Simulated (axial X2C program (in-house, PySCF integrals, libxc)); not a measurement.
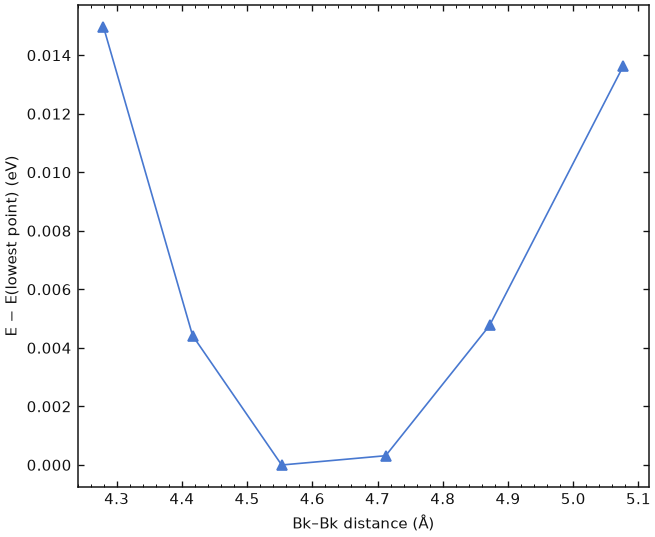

Fig. 1: Energy at 6 bond lengths, for one set of occupations held fixed; the line joins the points. A polynomial of degree 4 through 6 points gives rₑ = 4.618 Å, ωₑ = 21.21 cm⁻¹, ωₑxₑ = 0.14 cm⁻¹ and Bₑ = 0.006398 cm⁻¹. The whole curve lies above Bk + Bk, so the molecule isn't bound against them at this level.

Bk₂: relativistic diatomic calculation

- system: Bk₂, single determinant with M_S = 4 and |Λ| = 4.
- method: PBE0, spin-free X2C-1e, Bk dyall-cv3z (cores contracted) (axial X2C program (in-house, PySCF integrals, libxc))

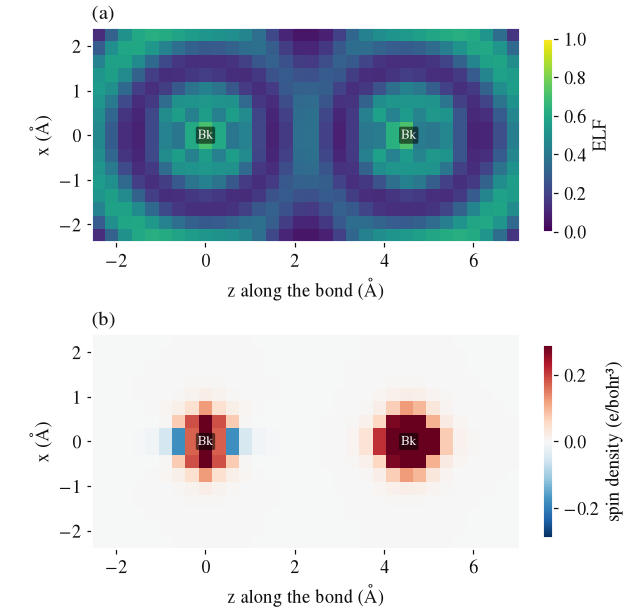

Fig. 2: (a) electron localisation function; (b) spin density, in a plane that holds the axis, at 4.55 Å, on points 0.3 Å apart (one half computed, the other mirrored); the structure near the nuclei is finer than these points.

These pictures come from the run below.

Input:
```
{"zs": [97, 97], "q": 0, "bas": ["dyall-cv3z", "dyall-cv3z"], "levels": ["PBE0", "HF", "PBEsol", "BP86", "B3LYP"], "cc": true, "r0": 3.36, "thr": -1.0, "nmax": 140}
```

The line is the task of a batch: nuclear charges, charge, bases, the levels to run, a first guess of the distance and further settings. This report covers PBE0 without spin-orbit coupling. The log is that of the reference distance 4.553 Å.

The run was one of a batch that the task file lists, launched with:
```bash
python <driver script> task.json out
```

Log:
```
spin-free X2C-1e  PBE0
basis functions 426  fitting functions 1898  grid points 5808
iter        total energy     max residual
   1     -64176.296586633     4.38e+00
   2     -64176.407283812     3.48e-03
   3     -64176.407061205     4.38e-03
   4     -64176.407444717     2.63e-04
   5     -64176.407445174     3.19e-04
   6     -64176.407446431     8.98e-05
   7     -64176.407446704     6.04e-06
   8     -64176.407446708     2.51e-06
   9     -64176.407446708     1.74e-06
converged
one-electron -89153.09752828  Coulomb 24957.62010027  exact exchange -264.12081677  xc functional -810.38011727  nuclear repulsion 1093.57091534
```

The points of the curve:

| R (Å) | E (hartree) | dipole (D; origin at the first atom, positive when the second is positive) | highest filled (eV) | lowest empty (eV) |
| --- | --- | --- | --- | --- |
| 4.280 | −64176.406897 | 0.04 | −3.42 | −1.12 |
| 4.416 | −64176.407284 | 0.03 | −3.41 | −1.07 |
| 4.553 | −64176.407447 | 0.03 | −3.41 | −1.04 |
| 4.712 | −64176.407435 | 0.02 | −3.41 | −1.00 |
| 4.872 | −64176.407272 | 0.02 | −3.41 | −0.96 |
| 5.077 | −64176.406946 | 0.02 | −3.42 | −0.93 |

Key numbers:

- outcome: converged
- bond length rₑ: 4.618 Å
- ωₑ: 21.21 cm⁻¹
- energy at the minimum: −64176.40746 hartree
- depth below the fragments: −2.15 eV
- largest ⟨S²⟩ along the curve: 21.02
- hardware: 2 threads of Intel Xeon (Sapphire Rapids), 64 GiB of memory available, shared host
- wall time: 31 s (CPU time 62 s)
